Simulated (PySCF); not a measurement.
# C2H6Al+: electronic structure in real space

For C2H6Al+, the scripts below localise its valence orbitals, measure its response to a uniform field, analyse its density (charges, bond critical points, surface potential), see where an electron leaves and enters and compute its lowest excited states.

The runs use PySCF 2.14.0; levels as typed in each script, gas phase, geometry from GFN2-xTB.

## Step 1: The starting structure

SMILES `C[Al+]C`, 9 atoms, charge 1, spin multiplicity 1.

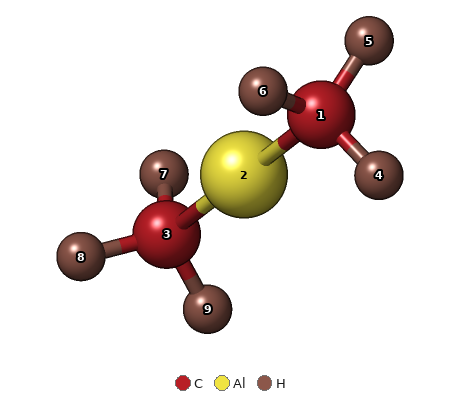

The geometry (carbon red, aluminium yellow, hydrogen brown); atoms are numbered from 1 in the order of the file.

As a file:

| atom | x (Å) | y (Å) | z (Å) |
| --- | --- | --- | --- |
| C1 | -1.9611 | 0.0005 | 0.0001 |
| Al2 | 0.0000 | -0.0006 | 0.0000 |
| C3 | 1.9611 | 0.0005 | 0.0001 |
| H4 | -2.3613 | 0.4779 | -0.9094 |
| H5 | -2.3612 | -1.0260 | 0.0409 |
| H6 | -2.3612 | 0.5489 | 0.8681 |
| H7 | 2.3613 | -0.9781 | 0.3121 |
| H8 | 2.3613 | 0.7600 | 0.6910 |
| H9 | 2.3613 | 0.2191 | -1.0037 |

## Step 2: Localised orbitals (HF/6-311g**)

Contents of input.py:

```python
import numpy as np
from pyscf import gto, scf, dft, lo
from pyscf.data.elements import chemcore

def solve(mol, dm0=None, hcore=None):
    mf = scf.UHF(mol) if mol.spin else scf.RHF(mol)
    mf = mf.density_fit(auxbasis='def2-universal-jkfit')
    mf.conv_tol, mf.max_cycle = 1e-8, 80
    if hcore is not None:
        mf.get_hcore = lambda *args: hcore
    mf.kernel(dm0)
    if not mf.converged:
        mf = mf.newton().run(mf.mo_coeff, mf.mo_occ, max_cycle=30)
    assert mf.converged, 'SCF not converged'
    return mf

mol = gto.M(atom='''
C     -1.96107     0.00051     0.00006
Al    -0.00002    -0.00060     0.00002
C      1.96109     0.00049     0.00008
H     -2.36125     0.47786    -0.90943
H     -2.36123    -1.02597     0.04087
H     -2.36124     0.54893     0.86807
H      2.36127    -0.97813     0.31209
H      2.36126     0.75997     0.69101
H      2.36125     0.21908    -1.00369
''', basis='6-311g**', charge=1, spin=0, verbose=4)
mf = solve(mol)
occ_all = mf.mo_coeff[:, mf.mo_occ > 0]
occ = occ_all[:, chemcore(mol):]
loc = lo.ibo.ibo(mol, occ, iaos=lo.iao.iao(mol, occ_all))
fock, s = mf.get_fock(), mf.get_ovlp()
ortho = lo.orth_ao(mol, 'meta_lowdin')
ortho = lo.vec_lowdin(lo.iao.iao(mol, occ_all), s)
labels = lo.iao.reference_mol(mol).ao_labels(fmt=None)
vir = lo.vvo.livvo(mol, occ_all, mf.mo_coeff[:, mf.mo_occ == 0])
both = np.hstack([loc, vir])
p = (ortho.T @ s @ both) ** 2
pop = np.array([p[[l[0] == a for l in labels]].sum(0) for a in range(mol.natm)])
spd = np.array([[p[[l[0] == a and l[2][-1] == k for l in labels]].sum(0) for k in 'spd'] for a in range(mol.natm)])
eps = np.einsum('pi,pq,qi->i', both, fock, both)
for i in np.argsort(eps):
    top = np.argsort(-pop[:, i])[:3]
    print('%3d %s %9.4f Eh ' % (i + 1, 'occ' if i < loc.shape[1] else 'vir', eps[i]), '  '.join('%s%d %.3f' % (mol.atom_symbol(a), a + 1, pop[a, i]) for a in top))
np.savez('result.npz', c=both, nocc=loc.shape[1], pop=pop, spd=spd, eps=eps, e=mf.e_tot)
```

The run is started by

```console
$ OMP_NUM_THREADS=1 python input.py
```

Standard output:

```text
[ENV] PYSCF_TMPDIR <dir>
[ENV] PYSCF_MAX_MEMORY 1650
[INPUT] verbose = 4
[INPUT] num. atoms = 9
[INPUT] num. electrons = 30
[INPUT] charge = 1
[INPUT] spin (= nelec alpha-beta = 2S) = 0
[INPUT] symmetry False subgroup None
[INPUT] Mole.unit = angstrom
[INPUT] Symbol           X                Y                Z      unit          X                Y                Z       unit  Magmom
[INPUT]  1 C     -1.961070000000   0.000510000000   0.000060000000 AA   -3.705885211101   0.000963760324   0.000113383567 Bohr   0.0
[INPUT]  2 Al    -0.000020000000  -0.000600000000   0.000020000000 AA   -0.000037794522  -0.001133835675   0.000037794522 Bohr   0.0
[INPUT]  3 C      1.961090000000   0.000490000000   0.000080000000 AA    3.705923005623   0.000925965801   0.000151178090 Bohr   0.0
[INPUT]  4 H     -2.361250000000   0.477860000000  -0.909430000000 AA   -4.462115811629   0.903024525885  -1.718573629463 Bohr   0.0
[INPUT]  5 H     -2.361230000000  -1.025970000000   0.040870000000 AA   -4.462078017107  -1.938802312020   0.077233106711 Bohr   0.0
[INPUT]  6 H     -2.361240000000   0.548930000000   0.868070000000 AA   -4.462096914368   1.037327361557   1.640414556951 Bohr   0.0
[INPUT]  7 H      2.361270000000  -0.978130000000   0.312090000000 AA    4.462153606152  -1.848397814221   0.589764626216 Bohr   0.0
[INPUT]  8 H      2.361260000000   0.759970000000   0.691010000000 AA    4.462134708890   1.436135162886   1.305819649336 Bohr   0.0
[INPUT]  9 H      2.361250000000   0.219080000000  -1.003690000000 AA    4.462115811629   0.414001199370  -1.896699213965 Bohr   0.0

nuclear repulsion = 87.302945543549
number of shells = 52
number of NR pGTOs = 155
number of NR cGTOs = 98
basis = 6-311g**
ecp = {}

******** <class 'pyscf.df.df_jk.DFRHF'> ********
method = DFRHF
initial guess = minao
damping factor = 0
level_shift factor = 0
DIIS = <class 'pyscf.scf.diis.CDIIS'>
diis_start_cycle = 1
diis_space = 8
diis_damp = 0
SCF conv_tol = 1e-08
SCF conv_tol_grad = None
SCF max_cycles = 80
direct_scf = False
Set gradient conv threshold to 0.0001
Initial guess from minao.
******** <class 'pyscf.df.df.DF'> ********
auxbasis = def2-universal-jkfit
init E= -321.107975285898
  HOMO = -0.301198359501655  LUMO = -0.0200713619713897  gap/eV = 7.64986
cycle= 1 E= -320.881860966667  delta_E= 0.226  |g|= 0.31  |ddm|=    2
  HOMO = -0.646100224007755  LUMO = -0.167702523075701  gap/eV = 13.01786
cycle= 2 E= -320.924467132938  delta_E= -0.0426  |g|= 0.0959  |ddm|= 0.524
  HOMO = -0.611241140784905  LUMO = -0.138327060090535  gap/eV = 12.86865
cycle= 3 E= -320.92764281533  delta_E= -0.00318  |g|= 0.0284  |ddm|= 0.135
  HOMO = -0.618325394169265  LUMO = -0.138696039522824  gap/eV = 13.05138
cycle= 4 E= -320.927979044159  delta_E= -0.000336  |g|= 0.00585  |ddm|= 0.0478
  HOMO = -0.618511246836624  LUMO = -0.139537644619011  gap/eV = 13.03354
cycle= 5 E= -320.927992247424  delta_E= -1.32e-05  |g|= 0.00156  |ddm|= 0.00966
  HOMO = -0.619011224481138  LUMO = -0.1396637950374  gap/eV = 13.04371
cycle= 6 E= -320.927993187049  delta_E= -9.4e-07  |g|= 0.000236  |ddm|= 0.00216
  HOMO = -0.61902310278822  LUMO = -0.139648412934585  gap/eV = 13.04445
cycle= 7 E= -320.927993221341  delta_E= -3.43e-08  |g|= 6.2e-05  |ddm|= 0.000418
  HOMO = -0.619041354258445  LUMO = -0.139655277220611  gap/eV = 13.04476
cycle= 8 E= -320.927993224177  delta_E= -2.84e-09  |g|= 1.26e-05  |ddm|= 0.000144
  HOMO = -0.619042753629479  LUMO = -0.139655597143692  gap/eV = 13.04479
Extra cycle  E= -320.927993224276  delta_E= -9.86e-11  |g|= 4.97e-06  |ddm|= 1.91e-05
converged SCF energy = -320.927993224276
 Iterative localization: IB/P4/2x2, 7 iter; Final gradient 4.46e-10
 Iterative localization: IB/P4/2x2, 8 iter; Final gradient 6.24e-10
  5 occ   -0.8371 Eh  C1 0.582  H6 0.404  Al2 0.014
  2 occ   -0.8371 Eh  C3 0.582  H8 0.404  Al2 0.014
  6 occ   -0.8369 Eh  C1 0.582  H4 0.404  Al2 0.014
  3 occ   -0.8369 Eh  C3 0.582  H7 0.404  Al2 0.014
  1 occ   -0.8368 Eh  C1 0.582  H5 0.404  Al2 0.014
  4 occ   -0.8368 Eh  C3 0.582  H9 0.404  Al2 0.014
  8 occ   -0.7527 Eh  C1 0.622  Al2 0.375  C3 0.002
  7 occ   -0.7526 Eh  C3 0.622  Al2 0.375  C1 0.002
 15 vir   -0.1245 Eh  Al2 0.966  C1 0.011  C3 0.011
 13 vir   -0.1245 Eh  Al2 0.966  C1 0.011  C3 0.011
 14 vir    0.1500 Eh  Al2 0.621  C3 0.369  C1 0.009
 11 vir    0.1500 Eh  Al2 0.621  C1 0.369  C3 0.009
 16 vir    0.3838 Eh  H5 0.589  C1 0.410  C3 0.000
 10 vir    0.3838 Eh  H9 0.589  C3 0.410  C1 0.000
 12 vir    0.3839 Eh  H7 0.589  C3 0.410  C1 0.000
 17 vir    0.3839 Eh  H4 0.589  C1 0.410  C3 0.000
 18 vir    0.3843 Eh  H6 0.589  C1 0.410  C3 0.000
  9 vir    0.3843 Eh  H8 0.589  C3 0.410  C1 0.000
```

Run time: 0.9 s. Hardware: 1 thread of AMD EPYC 9R14 (Zen 4), shared host; peak memory 0.17 GiB.

## Step 3: Post-processing

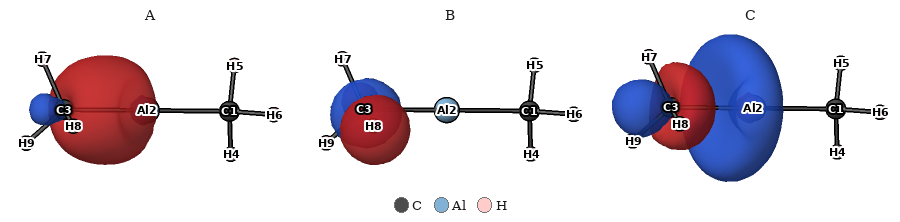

Intrinsic bond orbitals (IBO), occupied and valence-virtual; each surface holds about 70 % of the orbital's density. Energies are diagonal elements of the Fock matrix.

> Identify each orbital.

By panel:
- A: σ bond C3–Al2 (C3 62 %, Al2 38 %; −20.5 eV)
- B: σ* orbital H8–C3 (H8 59 %, C3 41 %; 10.5 eV)
- C: σ* orbital Al2–C3 (Al2 62 %, C3 37 %; 4.1 eV)

> Which has the smallest and which the largest spatial spread?

Smallest: B (1.03 Å); largest: C (1.60 Å).

Intrinsic bond orbitals (IBO), occupied:

- σ bond C1–H6 (C1 58 %, H6 40 %; −22.8 eV)
- σ bond C3–H8 (C3 58 %, H8 40 %; −22.8 eV)
- σ bond C1–H4 (C1 58 %, H4 40 %; −22.8 eV)
- σ bond C3–H7 (C3 58 %, H7 40 %; −22.8 eV)
- σ bond C1–H5 (C1 58 %, H5 40 %; −22.8 eV)
- σ bond C3–H9 (C3 58 %, H9 40 %; −22.8 eV)
- σ bond C1–Al2 (C1 62 %, Al2 38 %; −20.5 eV)
- σ bond C3–Al2 (C3 62 %, Al2 38 %; −20.5 eV)

## Step 4: Response to an electric field (HF/def2-svpd)

Contents of input.py:

```python
import numpy as np
from pyscf import gto, scf, dft
from pyscf.scf import atom_ks, atom_hf
from scipy.linalg import block_diag

def solve(mol, dm0=None, hcore=None):
    mf = scf.UHF(mol) if mol.spin else scf.RHF(mol)
    mf = mf.density_fit(auxbasis='def2-universal-jkfit')
    mf.conv_tol, mf.max_cycle = 1e-8, 80
    if hcore is not None:
        mf.get_hcore = lambda *args: hcore
    mf.kernel(dm0)
    if not mf.converged:
        mf = mf.newton().run(mf.mo_coeff, mf.mo_occ, max_cycle=30)
    assert mf.converged, 'SCF not converged'
    return mf

mol = gto.M(atom='''
C     -1.96107     0.00051     0.00006
Al    -0.00002    -0.00060     0.00002
C      1.96109     0.00049     0.00008
H     -2.36125     0.47786    -0.90943
H     -2.36123    -1.02597     0.04087
H     -2.36124     0.54893     0.86807
H      2.36127    -0.97813     0.31209
H      2.36126     0.75997     0.69101
H      2.36125     0.21908    -1.00369
''', basis='def2-svpd', charge=1, spin=0, verbose=4)
field = np.array([0.004, 0.0, 0.0])  # atomic units
mol.set_common_orig(mol.atom_charges() @ mol.atom_coords() / mol.atom_charges().sum())
mf = solve(mol)
out = dict(dm0=mf.make_rdm1(), d0=mf.dip_moment(unit='AU'), e0=mf.e_tot)
for name, sign in (('p', 1), ('m', -1)):
    h = mf.get_hcore() + sign * np.einsum('x,xij->ij', field, mol.intor('int1e_r'))
    mi = solve(mol, mf.make_rdm1(), h)
    out.update({'dm' + name: mi.make_rdm1(), 'd' + name: mi.dip_moment(unit='AU'), 'e' + name: mi.e_tot})
# spherically averaged free atoms, for the promolecule
atm = scf.atom_hf.get_atm_nrhf(mol)
pro = block_diag(*[(atm[a[0]][2] * atm[a[0]][3]) @ atm[a[0]][2].T for a in mol._atom])
np.savez('result.npz', pro=pro, **out)
```

The run is started by

```console
$ OMP_NUM_THREADS=1 python input.py
```

Standard output:

```text
[ENV] PYSCF_TMPDIR <dir>
[ENV] PYSCF_MAX_MEMORY 1650
[INPUT] verbose = 4
[INPUT] num. atoms = 9
[INPUT] num. electrons = 30
[INPUT] charge = 1
[INPUT] spin (= nelec alpha-beta = 2S) = 0
[INPUT] symmetry False subgroup None
[INPUT] Mole.unit = angstrom
[INPUT] Symbol           X                Y                Z      unit          X                Y                Z       unit  Magmom
[INPUT]  1 C     -1.961070000000   0.000510000000   0.000060000000 AA   -3.705885211101   0.000963760324   0.000113383567 Bohr   0.0
[INPUT]  2 Al    -0.000020000000  -0.000600000000   0.000020000000 AA   -0.000037794522  -0.001133835675   0.000037794522 Bohr   0.0
[INPUT]  3 C      1.961090000000   0.000490000000   0.000080000000 AA    3.705923005623   0.000925965801   0.000151178090 Bohr   0.0
[INPUT]  4 H     -2.361250000000   0.477860000000  -0.909430000000 AA   -4.462115811629   0.903024525885  -1.718573629463 Bohr   0.0
[INPUT]  5 H     -2.361230000000  -1.025970000000   0.040870000000 AA   -4.462078017107  -1.938802312020   0.077233106711 Bohr   0.0
[INPUT]  6 H     -2.361240000000   0.548930000000   0.868070000000 AA   -4.462096914368   1.037327361557   1.640414556951 Bohr   0.0
[INPUT]  7 H      2.361270000000  -0.978130000000   0.312090000000 AA    4.462153606152  -1.848397814221   0.589764626216 Bohr   0.0
[INPUT]  8 H      2.361260000000   0.759970000000   0.691010000000 AA    4.462134708890   1.436135162886   1.305819649336 Bohr   0.0
[INPUT]  9 H      2.361250000000   0.219080000000  -1.003690000000 AA    4.462115811629   0.414001199370  -1.896699213965 Bohr   0.0

nuclear repulsion = 87.302945543549
number of shells = 50
number of NR pGTOs = 162
number of NR cGTOs = 112
basis = def2-svpd
ecp = {}

******** <class 'pyscf.df.df_jk.DFRHF'> ********
method = DFRHF
initial guess = minao
damping factor = 0
level_shift factor = 0
DIIS = <class 'pyscf.scf.diis.CDIIS'>
diis_start_cycle = 1
diis_space = 8
diis_damp = 0
SCF conv_tol = 1e-08
SCF conv_tol_grad = None
SCF max_cycles = 80
direct_scf = False
Set gradient conv threshold to 0.0001
Initial guess from minao.
******** <class 'pyscf.df.df.DF'> ********
auxbasis = def2-universal-jkfit
init E= -320.929079358904
  HOMO = -0.302458827102067  LUMO = -0.0267198433458242  gap/eV = 7.50324
cycle= 1 E= -320.725882522449  delta_E= 0.203  |g|= 0.31  |ddm|= 2.91
  HOMO = -0.649968157922412  LUMO = -0.167607918482101  gap/eV = 13.12569
cycle= 2 E= -320.771090150003  delta_E= -0.0452  |g|= 0.0917  |ddm|= 0.791
  HOMO = -0.611639902333323  LUMO = -0.133342872461083  gap/eV = 13.01513
cycle= 3 E= -320.774371837724  delta_E= -0.00328  |g|= 0.0267  |ddm|= 0.239
  HOMO = -0.620415628293452  LUMO = -0.134903277997703  gap/eV = 13.21146
cycle= 4 E= -320.774696483559  delta_E= -0.000325  |g|= 0.00581  |ddm|= 0.0584
  HOMO = -0.620702534216455  LUMO = -0.135909242899591  gap/eV = 13.19190
cycle= 5 E= -320.774711300253  delta_E= -1.48e-05  |g|= 0.0013  |ddm|= 0.0136
  HOMO = -0.621106116139238  LUMO = -0.135972191289388  gap/eV = 13.20117
cycle= 6 E= -320.774712315569  delta_E= -1.02e-06  |g|= 0.000235  |ddm|= 0.00503
  HOMO = -0.621168166278339  LUMO = -0.135984787432834  gap/eV = 13.20251
cycle= 7 E= -320.774712362092  delta_E= -4.65e-08  |g|= 4.65e-05  |ddm|= 0.00111
  HOMO = -0.621176392723444  LUMO = -0.135987009630249  gap/eV = 13.20268
cycle= 8 E= -320.774712363972  delta_E= -1.88e-09  |g|= 7.23e-06  |ddm|= 0.000201
  HOMO = -0.621176706880947  LUMO = -0.135987334729623  gap/eV = 13.20268
Extra cycle  E= -320.774712364011  delta_E= -3.86e-11  |g|= 2.93e-06  |ddm|= 1.49e-05
converged SCF energy = -320.774712364011

WARN: System has nonzero charge 1; the dipole moment is origin-dependent.
Location of origin: [0. 0. 0.]

Dipole moment(X, Y, Z, A.U.): -0.00004, -0.00212, -0.00021

******** <class 'pyscf.df.df_jk.DFRHF'> ********
method = DFRHF
initial guess = minao
damping factor = 0
level_shift factor = 0
DIIS = <class 'pyscf.scf.diis.CDIIS'>
diis_start_cycle = 1
diis_space = 8
diis_damp = 0
SCF conv_tol = 1e-08
SCF conv_tol_grad = None
SCF max_cycles = 80
direct_scf = False
Overwritten attributes  get_hcore  of <class 'pyscf.df.df_jk.DFRHF'>
Set gradient conv threshold to 0.0001
******** <class 'pyscf.df.df.DF'> ********
auxbasis = def2-universal-jkfit
init E= -320.774712206679
  HOMO = -0.619872697595265  LUMO = -0.136183637868899  gap/eV = 13.16185
cycle= 1 E= -320.775121783965  delta_E= -0.00041  |g|= 0.00835  |ddm|= 0.0433
  HOMO = -0.620388691721426  LUMO = -0.136128548483949  gap/eV = 13.17739
cycle= 2 E= -320.775174451566  delta_E= -5.27e-05  |g|= 0.00335  |ddm|= 0.0171
  HOMO = -0.620372844991526  LUMO = -0.136129127997775  gap/eV = 13.17694
cycle= 3 E= -320.775186334212  delta_E= -1.19e-05  |g|= 0.0018  |ddm|= 0.0102
  HOMO = -0.620468169895551  LUMO = -0.136117615264697  gap/eV = 13.17985
cycle= 4 E= -320.775188916698  delta_E= -2.58e-06  |g|= 0.00036  |ddm|= 0.00472
  HOMO = -0.620454365208841  LUMO = -0.136117963928702  gap/eV = 13.17946
cycle= 5 E= -320.775189053716  delta_E= -1.37e-07  |g|= 9.08e-05  |ddm|= 0.00127
  HOMO = -0.62045245807575  LUMO = -0.136117423621443  gap/eV = 13.17943
cycle= 6 E= -320.775189061401  delta_E= -7.68e-09  |g|= 1.3e-05  |ddm|= 0.000333
  HOMO = -0.620452348707568  LUMO = -0.136117260069344  gap/eV = 13.17943
Extra cycle  E= -320.775189061507  delta_E= -1.06e-10  |g|= 4.72e-06  |ddm|= 3.11e-05
converged SCF energy = -320.775189061507

WARN: System has nonzero charge 1; the dipole moment is origin-dependent.
Location of origin: [0. 0. 0.]

Dipole moment(X, Y, Z, A.U.):  0.23843, -0.00211, -0.00021

******** <class 'pyscf.df.df_jk.DFRHF'> ********
method = DFRHF
initial guess = minao
damping factor = 0
level_shift factor = 0
DIIS = <class 'pyscf.scf.diis.CDIIS'>
diis_start_cycle = 1
diis_space = 8
diis_damp = 0
SCF conv_tol = 1e-08
SCF conv_tol_grad = None
SCF max_cycles = 80
direct_scf = False
Set gradient conv threshold to 0.0001
******** <class 'pyscf.df.df.DF'> ********
auxbasis = def2-universal-jkfit
init E= -320.774712521346
  HOMO = -0.619874796631688  LUMO = -0.136184011979665  gap/eV = 13.16190
cycle= 1 E= -320.775122098383  delta_E= -0.00041  |g|= 0.00835  |ddm|= 0.0433
  HOMO = -0.620390477147638  LUMO = -0.13612895286624  gap/eV = 13.17743
cycle= 2 E= -320.775174765882  delta_E= -5.27e-05  |g|= 0.00335  |ddm|= 0.0171
  HOMO = -0.620374714960253  LUMO = -0.136129552836617  gap/eV = 13.17698
cycle= 3 E= -320.775186648482  delta_E= -1.19e-05  |g|= 0.0018  |ddm|= 0.0102
  HOMO = -0.62046995924895  LUMO = -0.136118052248853  gap/eV = 13.17989
cycle= 4 E= -320.775189230954  delta_E= -2.58e-06  |g|= 0.00036  |ddm|= 0.00472
  HOMO = -0.620456170848389  LUMO = -0.136118404065195  gap/eV = 13.17950
cycle= 5 E= -320.775189367971  delta_E= -1.37e-07  |g|= 9.08e-05  |ddm|= 0.00127
  HOMO = -0.620454264551313  LUMO = -0.13611786575316  gap/eV = 13.17946
cycle= 6 E= -320.775189375659  delta_E= -7.69e-09  |g|= 1.3e-05  |ddm|= 0.000332
  HOMO = -0.62045415554614  LUMO = -0.136117702128533  gap/eV = 13.17947
Extra cycle  E= -320.775189375762  delta_E= -1.03e-10  |g|= 4.72e-06  |ddm|= 3.11e-05
converged SCF energy = -320.775189375762

WARN: System has nonzero charge 1; the dipole moment is origin-dependent.
Location of origin: [0. 0. 0.]

Dipole moment(X, Y, Z, A.U.): -0.23852, -0.00212, -0.00021
Spherically averaged atomic HF for {'Al', 'C', 'H'}

******** <class 'pyscf.scf.atom_hf.AtomSphAverageRHF'> ********
method = AtomSphAverageRHF
initial guess = minao
damping factor = 0
level_shift factor = 0
DIIS = <class 'pyscf.scf.diis.CDIIS'>
diis_start_cycle = 1
diis_space = 8
diis_damp = 0
SCF conv_tol = 1e-09
SCF conv_tol_grad = None
SCF max_cycles = 50
direct_scf = True
direct_scf_tol = 1e-13
atom = C
Set gradient conv threshold to 3.16228e-05
init E= -37.2333598313489
cycle= 1 E= -37.2802087424365  delta_E= -0.0468  |g|=    0  |ddm|= 0.48
cycle= 2 E= -37.2842589082489  delta_E= -0.00405  |g|=    0  |ddm|= 0.191
cycle= 3 E= -37.2846816658957  delta_E= -0.000423  |g|=    0  |ddm|= 0.0402
cycle= 4 E= -37.2846846391666  delta_E= -2.97e-06  |g|=    0  |ddm|= 0.00583
cycle= 5 E= -37.2846846404257  delta_E= -1.26e-09  |g|=    0  |ddm|= 0.000198
cycle= 6 E= -37.2846846404335  delta_E= -7.89e-12  |g|=    0  |ddm|= 2.35e-05
Extra cycle  E= -37.2846846404337  delta_E= -1.63e-13  |g|=    0  |ddm|= 1.27e-06
Atomic HF for atom  C  converged. SCF energy = -37.2846846404337

******** <class 'pyscf.scf.atom_hf.AtomSphAverageRHF'> ********
method = AtomSphAverageRHF
initial guess = minao
damping factor = 0
level_shift factor = 0
DIIS = <class 'pyscf.scf.diis.CDIIS'>
diis_start_cycle = 1
diis_space = 8
diis_damp = 0
SCF conv_tol = 1e-09
SCF conv_tol_grad = None
SCF max_cycles = 50
direct_scf = True
direct_scf_tol = 1e-13
atom = Al
Set gradient conv threshold to 3.16228e-05
init E= -241.653105562677
cycle= 1 E= -241.682882517882  delta_E= -0.0298  |g|=    0  |ddm|= 0.436
cycle= 2 E= -241.683046507831  delta_E= -0.000164  |g|=    0  |ddm|= 0.0959
cycle= 3 E= -241.683048474225  delta_E= -1.97e-06  |g|=    0  |ddm|= 0.00576
cycle= 4 E= -241.683048510748  delta_E= -3.65e-08  |g|=    0  |ddm|= 0.00375
cycle= 5 E= -241.683048511198  delta_E= -4.49e-10  |g|=    0  |ddm|= 0.000326
Extra cycle  E= -241.683048511203  delta_E= -5.71e-12  |g|=    0  |ddm|= 1.07e-05
Atomic HF for atom  Al  converged. SCF energy = -241.683048511203

******** 1 electron system ********
Atomic HF for atom  H  converged. SCF energy = -0.499278405714347
```

Run time: 1.4 s. Hardware: 1 thread of AMD EPYC 9R14 (Zen 4), shared host; peak memory 0.19 GiB.

The free atoms at the end serve only for the promolecule density; their printed energies are not used.

## Step 5: Post-processing

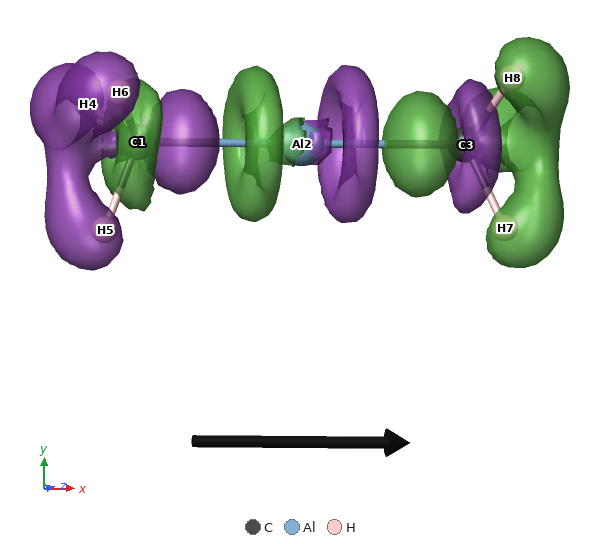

Change of the electron density in a uniform field of 0.21 V/Å along +x (arrow), surfaces at ±0.003 e/Å³ (purple: gain, green: loss).

> How large is the response?

The induced dipole is 0.61 D (along the field); α along this axis, from the fields in both directions, is 60 bohr³ (8.8 Å³).

> Which atoms gain and lose the most charge?

Electrons gather most on C1 (Hirshfeld charge changes by −0.007 e) and leave C3 most (+0.007 e); 0.056 electrons are displaced in all.

(Continued in part 2 of 4.)
